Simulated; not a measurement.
# Ligand exchange: C4H9F + KSH → C4H10S + KF

Gas-phase species: C4H9F `CC(C)CF`, singlet; KSH `[SH][K]`, singlet; C4H10S (isobutyl mercaptan) `CC(C)CS`, singlet; KF, singlet. The partners trade F for SH: C–F and K–SH bonds give way to C–SH and K–F.

Shapes, held fixed at every level: PBE0-D4/def2-TZVP. Flexible molecules stand in one conformer, not always the lowest. Programs: an electronic-structure code. Electronic energies: no zero-point or thermal term.

```csv
level,kind,ΔE (kJ/mol),less CCSD(T)/def2-TZVPP
HF/def2-TZVPP,Hartree–Fock,+4.2,+30.3
r2SCAN-D4/def2-TZVPP,meta-GGA,-31.3,-5.2
PBE0-D4/def2-TZVPP,global hybrid,-31.7,-5.6
wB97M-V/def2-TZVPP,range-separated hybrid,-29.4,-3.3
wB97X-V/def2-TZVPP,range-separated hybrid,-31.4,-5.3
B2PLYP/def2-TZVPP,double hybrid,-31.0,-4.9
MP2/def2-TZVPP,perturbation theory,-39.8,-13.7
CCSD(T)/def2-TZVPP,coupled cluster or CI,-26.1,0.0
```

The highest level, CCSD(T)/def2-TZVPP, gives ΔE = -26.1 kJ/mol; the levels span -39.8 to +4.2. They disagree on the sign: 1 of 8 are positive. The column of differences is taken from that level and isn't an error. No measured value is set beside it here. Outer-core shells of K are correlated, in sets that cover them unevenly. Sets without diffuse functions underbind ionic bonds of s-block metals. CCSD(T)/def2-TZVPP lies outside the range of the other correlated levels here, so it shouldn't be taken on trust.

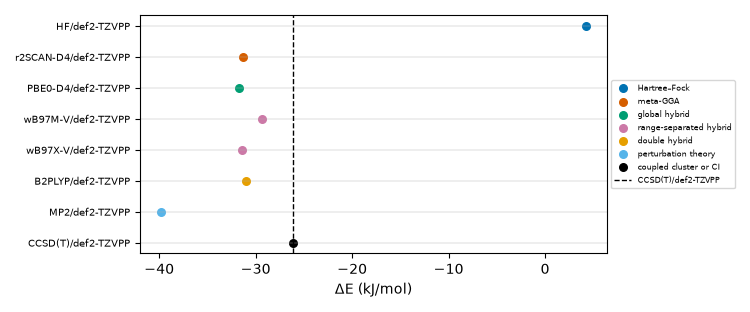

The values of the table, level by level.

Timing: 27 timed runs behind this (inputs of 2 to 15 atoms) took 0.4 s to 16 min of wall time each (median 5 s), on 2 to 4 threads of AMD EPYC 7R13 or Arm Neoverse V1 (where recorded). Of these: PBE0-D4/def2-TZVPP single point (4 runs), 0.4 to 4 s each; CCSD(T)/def2-TZVPP single point (4 runs), 0.45 s to 16 min each. The times give a sense of scale, and aren't a controlled comparison. Some hosts were shared, so the times are rough. The program was a development build.
